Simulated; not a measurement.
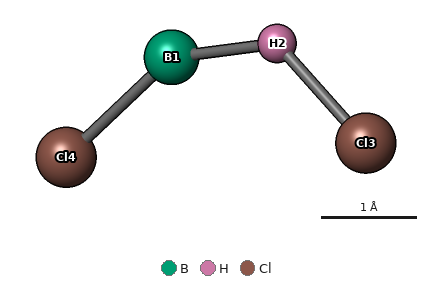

The structure as given in the input (ball-and-stick view, seen at a tilt; atoms are numbered from 1 in the order of the input). Bond lengths as drawn: B–Cl 1.67 Å, B–H 1.35 Å and Cl–H 1.60 Å.

Molecular dynamics, with input and output: BHCl2 (part 1 of 5)

- system: BHCl2
- method: RKS BHLYP/def2-SVPD

It belongs to a series of runs on one base structure; here: dynamics from the highest image of the converged band. Figures and captions count atoms from 1; the log counts them from 0 in places.

Input:
```yaml
crystal:
  periodic: [false, false, false]
  atoms:
    - { symbol: B, position_ang: [-0.516458, -1.0e-06, 0.3798] }
    - { symbol: H, position_ang: [0.723412, -3.0e-06, 0.916379] }
    - { symbol: Cl, position_ang: [2.183526, 3.0e-06, 0.266559] }
    - { symbol: Cl, position_ang: [-1.43448, 1.0e-06, -1.010738] }
basis:
  gaussian: { orbitals: def2-SVPD }
hamiltonian:
  xc: { name: BHLYP }
md:
  timestep: 0.5
  n_steps: 200
  ensemble: nve
  temperature: 100.0
  initial_velocities: maxwell_boltzmann
  seed: 8093
```

Machine: 1 thread of Arm Neoverse V1, 24 GiB of memory available, shared host.

Run as:
```bash
dft run input.yaml --threads 1 --pin off --max-ram 2048MiB --backend cpu --events-out ev --progress --plain --runs-dir out
```

What the program printed:
```
Engine: dft, aarch64-unknown-linux-gnu
Functional definition: BHLYP
  parameter a = 0.5
  exchange = (1 - a)*b88_x + a*exact_x
  correlation = lyp_c
842 factors; integrals over basis functions are off by at most 3.8e-4 eV
mean field evaluation 1: about -25726.1858 eV, gradient 1.8e1 eV
mean field evaluation 2: about -25724.9481 eV, gradient 2.8e1 eV
mean field evaluation 4: about -25727.4818 eV, gradient 7.3e-1 eV
mean field evaluation 8: about -25727.5084 eV, gradient 1.7e-2 eV
mean field evaluation 16: about -25727.5084 eV, gradient 7.2e-5 eV
mean field -25727.50839113 eV, -945.4684946425 hartree, gradient 7.2e-5 eV, S^2 0.000000; 0 other end points of the search recorded, 0 dependent functions left out
the calculation of the forces begins
reference -25727.50854564 eV, -945.4685003206 hartree; 20, 20 occupied and 62, 62 virtual orbitals, 842 factors
md step     0: t =     0.00 fs  T =   100.0 K  F+E_penalty+E_count = -25727.50839113 eV  E_kin = 0.025852 eV  conserved = -25727.48253913 eV  (28 SCF iters)
these checks for a lower state are left out or cut short: starts, cluster_reference, orbital_swaps, neighbouring_geometries, increment
842 factors; integrals over basis functions are off by at most 3.8e-4 eV
mean field -25727.50829613 eV, -945.4684911512 hartree, gradient 2.4e-5 eV, S^2 0.000000; 0 other end points of the search recorded, 0 dependent functions left out
the calculation of the forces begins
reference -25727.50845066 eV, -945.4684968300 hartree; 20, 20 occupied and 62, 62 virtual orbitals, 842 factors
md step     1: t =     0.50 fs  T =    99.6 K  F+E_penalty+E_count = -25727.50829613 eV  E_kin = 0.025757 eV  conserved = -25727.48253911 eV  (25 SCF iters)
[... from here on the SCF iterations and repeated set-up lines of each step are left out, up to the last step ...]
md step     2: t =     1.00 fs  T =    98.7 K  F+E_penalty+E_count = -25727.50806227 eV  E_kin = 0.025523 eV  conserved = -25727.48253877 eV  (25 SCF iters)
md step     3: t =     1.50 fs  T =    97.3 K  F+E_penalty+E_count = -25727.50769534 eV  E_kin = 0.025157 eV  conserved = -25727.48253812 eV  (25 SCF iters)
md step     4: t =     2.00 fs  T =    95.4 K  F+E_penalty+E_count = -25727.50720631 eV  E_kin = 0.024669 eV  conserved = -25727.48253715 eV  (25 SCF iters)
md step     5: t =     2.50 fs  T =    93.1 K  F+E_penalty+E_count = -25727.50661107 eV  E_kin = 0.024075 eV  conserved = -25727.48253589 eV  (25 SCF iters)
md step     6: t =     3.00 fs  T =    90.5 K  F+E_penalty+E_count = -25727.50593015 eV  E_kin = 0.023396 eV  conserved = -25727.48253437 eV  (25 SCF iters)
md step     7: t =     3.50 fs  T =    87.6 K  F+E_penalty+E_count = -25727.50518818 eV  E_kin = 0.022656 eV  conserved = -25727.48253262 eV  (25 SCF iters)
md step     8: t =     4.00 fs  T =    84.6 K  F+E_penalty+E_count = -25727.50441340 eV  E_kin = 0.021883 eV  conserved = -25727.48253069 eV  (25 SCF iters)
md step     9: t =     4.50 fs  T =    81.7 K  F+E_penalty+E_count = -25727.50363693 eV  E_kin = 0.021108 eV  conserved = -25727.48252863 eV  (25 SCF iters)
md step    10: t =     5.00 fs  T =    78.8 K  F+E_penalty+E_count = -25727.50289209 eV  E_kin = 0.020366 eV  conserved = -25727.48252647 eV  (25 SCF iters)
md step    11: t =     5.50 fs  T =    76.2 K  F+E_penalty+E_count = -25727.50221359 eV  E_kin = 0.019689 eV  conserved = -25727.48252428 eV  (25 SCF iters)
md step    12: t =     6.00 fs  T =    73.9 K  F+E_penalty+E_count = -25727.50163674 eV  E_kin = 0.019115 eV  conserved = -25727.48252209 eV  (25 SCF iters)
md step    13: t =     6.50 fs  T =    72.2 K  F+E_penalty+E_count = -25727.50119666 eV  E_kin = 0.018677 eV  conserved = -25727.48251996 eV  (25 SCF iters)
md step    14: t =     7.00 fs  T =    71.2 K  F+E_penalty+E_count = -25727.50092759 eV  E_kin = 0.018410 eV  conserved = -25727.48251793 eV  (25 SCF iters)
md step    15: t =     7.50 fs  T =    71.0 K  F+E_penalty+E_count = -25727.50086218 eV  E_kin = 0.018346 eV  conserved = -25727.48251604 eV  (25 SCF iters)
md step    16: t =     8.00 fs  T =    71.6 K  F+E_penalty+E_count = -25727.50103099 eV  E_kin = 0.018517 eV  conserved = -25727.48251431 eV  (25 SCF iters)
md step    17: t =     8.50 fs  T =    73.3 K  F+E_penalty+E_count = -25727.50146205 eV  E_kin = 0.018949 eV  conserved = -25727.48251276 eV  (25 SCF iters)
md step    18: t =     9.00 fs  T =    76.1 K  F+E_penalty+E_count = -25727.50218056 eV  E_kin = 0.019669 eV  conserved = -25727.48251140 eV  (25 SCF iters)
md step    19: t =     9.50 fs  T =    80.1 K  F+E_penalty+E_count = -25727.50320877 eV  E_kin = 0.020699 eV  conserved = -25727.48251025 eV  (27 SCF iters)
md step    20: t =    10.00 fs  T =    85.3 K  F+E_penalty+E_count = -25727.50456584 eV  E_kin = 0.022057 eV  conserved = -25727.48250930 eV  (27 SCF iters)
md step    21: t =    10.50 fs  T =    91.9 K  F+E_penalty+E_count = -25727.50626796 eV  E_kin = 0.023759 eV  conserved = -25727.48250856 eV  (26 SCF iters)
md step    22: t =    11.00 fs  T =    99.9 K  F+E_penalty+E_count = -25727.50832823 eV  E_kin = 0.025820 eV  conserved = -25727.48250805 eV  (26 SCF iters)
md step    23: t =    11.50 fs  T =   109.3 K  F+E_penalty+E_count = -25727.51075665 eV  E_kin = 0.028249 eV  conserved = -25727.48250779 eV  (33 SCF iters)
md step    24: t =    12.00 fs  T =   120.1 K  F+E_penalty+E_count = -25727.51355973 eV  E_kin = 0.031052 eV  conserved = -25727.48250772 eV  (33 SCF iters)
md step    25: t =    12.50 fs  T =   132.4 K  F+E_penalty+E_count = -25727.51674034 eV  E_kin = 0.034232 eV  conserved = -25727.48250825 eV  (33 SCF iters)
md step    26: t =    13.00 fs  T =   146.2 K  F+E_penalty+E_count = -25727.52029554 eV  E_kin = 0.037786 eV  conserved = -25727.48250924 eV  (33 SCF iters)
md step    27: t =    13.50 fs  T =   161.3 K  F+E_penalty+E_count = -25727.52421573 eV  E_kin = 0.041705 eV  conserved = -25727.48251097 eV  (33 SCF iters)
md step    28: t =    14.00 fs  T =   177.8 K  F+E_penalty+E_count = -25727.52848140 eV  E_kin = 0.045968 eV  conserved = -25727.48251374 eV  (33 SCF iters)
md step    29: t =    14.50 fs  T =   195.5 K  F+E_penalty+E_count = -25727.53305955 eV  E_kin = 0.050542 eV  conserved = -25727.48251788 eV  (33 SCF iters)
md step    30: t =    15.00 fs  T =   214.2 K  F+E_penalty+E_count = -25727.53789905 eV  E_kin = 0.055375 eV  conserved = -25727.48252388 eV  (33 SCF iters)
md step    31: t =    15.50 fs  T =   233.6 K  F+E_penalty+E_count = -25727.54292497 eV  E_kin = 0.060393 eV  conserved = -25727.48253195 eV  (33 SCF iters)
md step    32: t =    16.00 fs  T =   253.3 K  F+E_penalty+E_count = -25727.54803411 eV  E_kin = 0.065491 eV  conserved = -25727.48254280 eV  (33 SCF iters)
md step    33: t =    16.50 fs  T =   272.8 K  F+E_penalty+E_count = -25727.55308990 eV  E_kin = 0.070534 eV  conserved = -25727.48255616 eV  (33 SCF iters)
md step    34: t =    17.00 fs  T =   291.5 K  F+E_penalty+E_count = -25727.55792340 eV  E_kin = 0.075352 eV  conserved = -25727.48257185 eV  (33 SCF iters)
md step    35: t =    17.50 fs  T =   308.5 K  F+E_penalty+E_count = -25727.56233933 eV  E_kin = 0.079751 eV  conserved = -25727.48258882 eV  (32 SCF iters)
md step    36: t =    18.00 fs  T =   323.1 K  F+E_penalty+E_count = -25727.56613306 eV  E_kin = 0.083528 eV  conserved = -25727.48260510 eV  (32 SCF iters)
md step    37: t =    18.50 fs  T =   334.6 K  F+E_penalty+E_count = -25727.56912077 eV  E_kin = 0.086503 eV  conserved = -25727.48261777 eV  (32 SCF iters)
md step    38: t =    19.00 fs  T =   342.6 K  F+E_penalty+E_count = -25727.57118350 eV  E_kin = 0.088561 eV  conserved = -25727.48262297 eV  (26 SCF iters)
md step    39: t =    19.50 fs  T =   347.0 K  F+E_penalty+E_count = -25727.57232122 eV  E_kin = 0.089704 eV  conserved = -25727.48261723 eV  (31 SCF iters)
md step    40: t =    20.00 fs  T =   348.5 K  F+E_penalty+E_count = -25727.57270344 eV  E_kin = 0.090105 eV  conserved = -25727.48259811 eV  (32 SCF iters)
md step    41: t =    20.50 fs  T =   348.7 K  F+E_penalty+E_count = -25727.57269933 eV  E_kin = 0.090133 eV  conserved = -25727.48256625 eV  (33 SCF iters)
md step    42: t =    21.00 fs  T =   349.4 K  F+E_penalty+E_count = -25727.57286183 eV  E_kin = 0.090336 eV  conserved = -25727.48252609 eV  (33 SCF iters)
md step    43: t =    21.50 fs  T =   353.4 K  F+E_penalty+E_count = -25727.57385200 eV  E_kin = 0.091366 eV  conserved = -25727.48248643 eV  (33 SCF iters)
md step    44: t =    22.00 fs  T =   363.0 K  F+E_penalty+E_count = -25727.57630341 eV  E_kin = 0.093845 eV  conserved = -25727.48245821 eV  (33 SCF iters)
md step    45: t =    22.50 fs  T =   379.9 K  F+E_penalty+E_count = -25727.58065725 eV  E_kin = 0.098206 eV  conserved = -25727.48245076 eV  (33 SCF iters)
md step    46: t =    23.00 fs  T =   404.4 K  F+E_penalty+E_count = -25727.58702105 eV  E_kin = 0.104552 eV  conserved = -25727.48246913 eV  (33 SCF iters)
md step    47: t =    23.50 fs  T =   435.5 K  F+E_penalty+E_count = -25727.59510144 eV  E_kin = 0.112591 eV  conserved = -25727.48251055 eV  (32 SCF iters)
md step    48: t =    24.00 fs  T =   470.7 K  F+E_penalty+E_count = -25727.60424651 eV  E_kin = 0.121680 eV  conserved = -25727.48256603 eV  (33 SCF iters)
md step    49: t =    24.50 fs  T =   506.6 K  F+E_penalty+E_count = -25727.61358439 eV  E_kin = 0.130961 eV  conserved = -25727.48262317 eV  (33 SCF iters)
md step    50: t =    25.00 fs  T =   539.8 K  F+E_penalty+E_count = -25727.62221398 eV  E_kin = 0.139544 eV  conserved = -25727.48267013 eV  (33 SCF iters)
md step    51: t =    25.50 fs  T =   567.4 K  F+E_penalty+E_count = -25727.62938851 eV  E_kin = 0.146690 eV  conserved = -25727.48269853 eV  (33 SCF iters)
md step    52: t =    26.00 fs  T =   587.7 K  F+E_penalty+E_count = -25727.63464580 eV  E_kin = 0.151940 eV  conserved = -25727.48270534 eV  (33 SCF iters)
md step    53: t =    26.50 fs  T =   600.2 K  F+E_penalty+E_count = -25727.63786282 eV  E_kin = 0.155171 eV  conserved = -25727.48269157 eV  (33 SCF iters)
md step    54: t =    27.00 fs  T =   605.7 K  F+E_penalty+E_count = -25727.63924284 eV  E_kin = 0.156581 eV  conserved = -25727.48266140 eV  (27 SCF iters)
md step    55: t =    27.50 fs  T =   605.9 K  F+E_penalty+E_count = -25727.63925346 eV  E_kin = 0.156633 eV  conserved = -25727.48262017 eV  (33 SCF iters)
md step    56: t =    28.00 fs  T =   603.3 K  F+E_penalty+E_count = -25727.63854092 eV  E_kin = 0.155967 eV  conserved = -25727.48257380 eV  (33 SCF iters)
md step    57: t =    28.50 fs  T =   600.8 K  F+E_penalty+E_count = -25727.63783711 eV  E_kin = 0.155309 eV  conserved = -25727.48252778 eV  (33 SCF iters)
md step    58: t =    29.00 fs  T =   601.1 K  F+E_penalty+E_count = -25727.63787080 eV  E_kin = 0.155384 eV  conserved = -25727.48248704 eV  (33 SCF iters)
md step    59: t =    29.50 fs  T =   606.6 K  F+E_penalty+E_count = -25727.63928638 eV  E_kin = 0.156830 eV  conserved = -25727.48245635 eV  (33 SCF iters)
md step    60: t =    30.00 fs  T =   619.4 K  F+E_penalty+E_count = -25727.64256851 eV  E_kin = 0.160128 eV  conserved = -25727.48244004 eV  (33 SCF iters)
md step    61: t =    30.50 fs  T =   640.3 K  F+E_penalty+E_count = -25727.64797281 eV  E_kin = 0.165530 eV  conserved = -25727.48244237 eV  (33 SCF iters)
md step    62: t =    31.00 fs  T =   669.2 K  F+E_penalty+E_count = -25727.65546262 eV  E_kin = 0.172996 eV  conserved = -25727.48246662 eV  (33 SCF iters)
md step    63: t =    31.50 fs  T =   704.6 K  F+E_penalty+E_count = -25727.66466067 eV  E_kin = 0.182146 eV  conserved = -25727.48251472 eV  (32 SCF iters)
md step    64: t =    32.00 fs  T =   743.6 K  F+E_penalty+E_count = -25727.67482946 eV  E_kin = 0.192244 eV  conserved = -25727.48258514 eV  (32 SCF iters)
md step    65: t =    32.50 fs  T =   782.3 K  F+E_penalty+E_count = -25727.68490657 eV  E_kin = 0.202236 eV  conserved = -25727.48267093 eV  (32 SCF iters)
md step    66: t =    33.00 fs  T =   815.7 K  F+E_penalty+E_count = -25727.69362486 eV  E_kin = 0.210867 eV  conserved = -25727.48275803 eV  (32 SCF iters)
md step    67: t =    33.50 fs  T =   839.1 K  F+E_penalty+E_count = -25727.69974066 eV  E_kin = 0.216916 eV  conserved = -25727.48282477 eV  (32 SCF iters)
md step    68: t =    34.00 fs  T =   849.1 K  F+E_penalty+E_count = -25727.70236600 eV  E_kin = 0.219520 eV  conserved = -25727.48284641 eV  (32 SCF iters)
md step    69: t =    34.50 fs  T =   845.3 K  F+E_penalty+E_count = -25727.70133860 eV  E_kin = 0.218535 eV  conserved = -25727.48280354 eV  (32 SCF iters)
md step    70: t =    35.00 fs  T =   830.9 K  F+E_penalty+E_count = -25727.69749381 eV  E_kin = 0.214799 eV  conserved = -25727.48269469 eV  (33 SCF iters)
md step    71: t =    35.50 fs  T =   812.7 K  F+E_penalty+E_count = -25727.69265510 eV  E_kin = 0.210109 eV  conserved = -25727.48254560 eV  (26 SCF iters)
md step    72: t =    36.00 fs  T =   800.0 K  F+E_penalty+E_count = -25727.68921368 eV  E_kin = 0.206807 eV  conserved = -25727.48240685 eV  (33 SCF iters)
md step    73: t =    36.50 fs  T =   800.8 K  F+E_penalty+E_count = -25727.68934877 eV  E_kin = 0.207014 eV  conserved = -25727.48233452 eV  (25 SCF iters)
md step    74: t =    37.00 fs  T =   819.4 K  F+E_penalty+E_count = -25727.69418234 eV  E_kin = 0.211821 eV  conserved = -25727.48236178 eV  (25 SCF iters)
md step    75: t =    37.50 fs  T =   854.1 K  F+E_penalty+E_count = -25727.70328447 eV  E_kin = 0.220804 eV  conserved = -25727.48248021 eV  (25 SCF iters)
md step    76: t =    38.00 fs  T =   898.0 K  F+E_penalty+E_count = -25727.71480502 eV  E_kin = 0.232161 eV  conserved = -25727.48264379 eV  (33 SCF iters)
md step    77: t =    38.50 fs  T =   941.4 K  F+E_penalty+E_count = -25727.72617026 eV  E_kin = 0.243377 eV  conserved = -25727.48279330 eV  (32 SCF iters)
md step    78: t =    39.00 fs  T =   975.2 K  F+E_penalty+E_count = -25727.73498812 eV  E_kin = 0.252105 eV  conserved = -25727.48288341 eV  (33 SCF iters)
md step    79: t =    39.50 fs  T =   993.6 K  F+E_penalty+E_count = -25727.73975887 eV  E_kin = 0.256862 eV  conserved = -25727.48289673 eV  (33 SCF iters)
md step    80: t =    40.00 fs  T =   995.4 K  F+E_penalty+E_count = -25727.74016947 eV  E_kin = 0.257328 eV  conserved = -25727.48284195 eV  (32 SCF iters)
md step    81: t =    40.50 fs  T =   983.5 K  F+E_penalty+E_count = -25727.73698589 eV  E_kin = 0.254243 eV  conserved = -25727.48274291 eV  (32 SCF iters)
md step    82: t =    41.00 fs  T =   963.5 K  F+E_penalty+E_count = -25727.73169873 eV  E_kin = 0.249072 eV  conserved = -25727.48262698 eV  (32 SCF iters)
md step    83: t =    41.50 fs  T =   942.2 K  F+E_penalty+E_count = -25727.72609585 eV  E_kin = 0.243577 eV  conserved = -25727.48251853 eV  (33 SCF iters)
md step    84: t =    42.00 fs  T =   926.2 K  F+E_penalty+E_count = -25727.72187579 eV  E_kin = 0.239441 eV  conserved = -25727.48243514 eV  (25 SCF iters)
md step    85: t =    42.50 fs  T =   920.5 K  F+E_penalty+E_count = -25727.72035473 eV  E_kin = 0.237966 eV  conserved = -25727.48238866 eV  (25 SCF iters)
md step    86: t =    43.00 fs  T =   927.9 K  F+E_penalty+E_count = -25727.72226816 eV  E_kin = 0.239882 eV  conserved = -25727.48238575 eV  (24 SCF iters)
md step    87: t =    43.50 fs  T =   948.6 K  F+E_penalty+E_count = -25727.72765818 eV  E_kin = 0.245229 eV  conserved = -25727.48242885 eV  (25 SCF iters)
md step    88: t =    44.00 fs  T =   979.9 K  F+E_penalty+E_count = -25727.73583946 eV  E_kin = 0.253324 eV  conserved = -25727.48251505 eV  (33 SCF iters)
md step    89: t =    44.50 fs  T =  1016.6 K  F+E_penalty+E_count = -25727.74545737 eV  E_kin = 0.262823 eV  conserved = -25727.48263431 eV  (26 SCF iters)
md step    90: t =    45.00 fs  T =  1051.8 K  F+E_penalty+E_count = -25727.75466576 eV  E_kin = 0.271899 eV  conserved = -25727.48276649 eV  (33 SCF iters)
md step    91: t =    45.50 fs  T =  1077.6 K  F+E_penalty+E_count = -25727.76145805 eV  E_kin = 0.278577 eV  conserved = -25727.48288130 eV  (32 SCF iters)
md step    92: t =    46.00 fs  T =  1087.8 K  F+E_penalty+E_count = -25727.76415217 eV  E_kin = 0.281211 eV  conserved = -25727.48294164 eV  (33 SCF iters)
md step    93: t =    46.50 fs  T =  1079.4 K  F+E_penalty+E_count = -25727.76196079 eV  E_kin = 0.279046 eV  conserved = -25727.48291508 eV  (33 SCF iters)
md step    94: t =    47.00 fs  T =  1054.8 K  F+E_penalty+E_count = -25727.75546637 eV  E_kin = 0.272675 eV  conserved = -25727.48279141 eV  (33 SCF iters)
md step    95: t =    47.50 fs  T =  1021.7 K  F+E_penalty+E_count = -25727.74673518 eV  E_kin = 0.264136 eV  conserved = -25727.48259915 eV  (33 SCF iters)
md step    96: t =    48.00 fs  T =   991.9 K  F+E_penalty+E_count = -25727.73884108 eV  E_kin = 0.256435 eV  conserved = -25727.48240570 eV  (32 SCF iters)
md step    97: t =    48.50 fs  T =   976.8 K  F+E_penalty+E_count = -25727.73481672 eV  E_kin = 0.252525 eV  conserved = -25727.48229219 eV  (24 SCF iters)
md step    98: t =    49.00 fs  T =   983.0 K  F+E_penalty+E_count = -25727.73642346 eV  E_kin = 0.254112 eV  conserved = -25727.48231109 eV  (24 SCF iters)
md step    99: t =    49.50 fs  T =  1009.2 K  F+E_penalty+E_count = -25727.74336550 eV  E_kin = 0.260910 eV  conserved = -25727.48245500 eV  (24 SCF iters)
md step   100: t =    50.00 fs  T =  1047.3 K  F+E_penalty+E_count = -25727.75340312 eV  E_kin = 0.270742 eV  conserved = -25727.48266086 eV  (33 SCF iters)
md step   101: t =    50.50 fs  T =  1084.9 K  F+E_penalty+E_count = -25727.76330308 eV  E_kin = 0.280457 eV  conserved = -25727.48284625 eV  (33 SCF iters)
md step   102: t =    51.00 fs  T =  1110.7 K  F+E_penalty+E_count = -25727.77009672 eV  E_kin = 0.287147 eV  conserved = -25727.48294999 eV  (33 SCF iters)
md step   103: t =    51.50 fs  T =  1118.2 K  F+E_penalty+E_count = -25727.77204057 eV  E_kin = 0.289089 eV  conserved = -25727.48295207 eV  (32 SCF iters)
md step   104: t =    52.00 fs  T =  1106.7 K  F+E_penalty+E_count = -25727.76896439 eV  E_kin = 0.286095 eV  conserved = -25727.48286890 eV  (33 SCF iters)
md step   105: t =    52.50 fs  T =  1080.5 K  F+E_penalty+E_count = -25727.76205457 eV  E_kin = 0.279319 eV  conserved = -25727.48273607 eV  (32 SCF iters)
md step   106: t =    53.00 fs  T =  1047.2 K  F+E_penalty+E_count = -25727.75332074 eV  E_kin = 0.270729 eV  conserved = -25727.48259176 eV  (26 SCF iters)
md step   107: t =    53.50 fs  T =  1015.5 K  F+E_penalty+E_count = -25727.74499816 eV  E_kin = 0.262531 eV  conserved = -25727.48246705 eV  (33 SCF iters)
md step   108: t =    54.00 fs  T =   992.8 K  F+E_penalty+E_count = -25727.73904310 eV  E_kin = 0.256660 eV  conserved = -25727.48238359 eV  (25 SCF iters)
md step   109: t =    54.50 fs  T =   984.1 K  F+E_penalty+E_count = -25727.73677598 eV  E_kin = 0.254422 eV  conserved = -25727.48235353 eV  (24 SCF iters)
md step   110: t =    55.00 fs  T =   991.4 K  F+E_penalty+E_count = -25727.73867279 eV  E_kin = 0.256291 eV  conserved = -25727.48238161 eV  (25 SCF iters)
md step   111: t =    55.50 fs  T =  1012.8 K  F+E_penalty+E_count = -25727.74428577 eV  E_kin = 0.261820 eV  conserved = -25727.48246533 eV  (33 SCF iters)
md step   112: t =    56.00 fs  T =  1043.2 K  F+E_penalty+E_count = -25727.75229090 eV  E_kin = 0.269697 eV  conserved = -25727.48259389 eV  (33 SCF iters)
md step   113: t =    56.50 fs  T =  1075.1 K  F+E_penalty+E_count = -25727.76067931 eV  E_kin = 0.277934 eV  conserved = -25727.48274504 eV  (33 SCF iters)
md step   114: t =    57.00 fs  T =  1099.5 K  F+E_penalty+E_count = -25727.76712506 eV  E_kin = 0.284240 eV  conserved = -25727.48288467 eV  (33 SCF iters)
md step   115: t =    57.50 fs  T =  1108.5 K  F+E_penalty+E_count = -25727.76953491 eV  E_kin = 0.286565 eV  conserved = -25727.48297030 eV  (33 SCF iters)
md step   116: t =    58.00 fs  T =  1097.6 K  F+E_penalty+E_count = -25727.76671413 eV  E_kin = 0.283752 eV  conserved = -25727.48296174 eV  (33 SCF iters)
```

The BHLYP/def2-SVPD dynamics run behind this (4 atoms in its input) needed 7.9 min (wall time) on one thread of Arm Neoverse V1. The machine was shared, so the time is rough. The program was a development build.
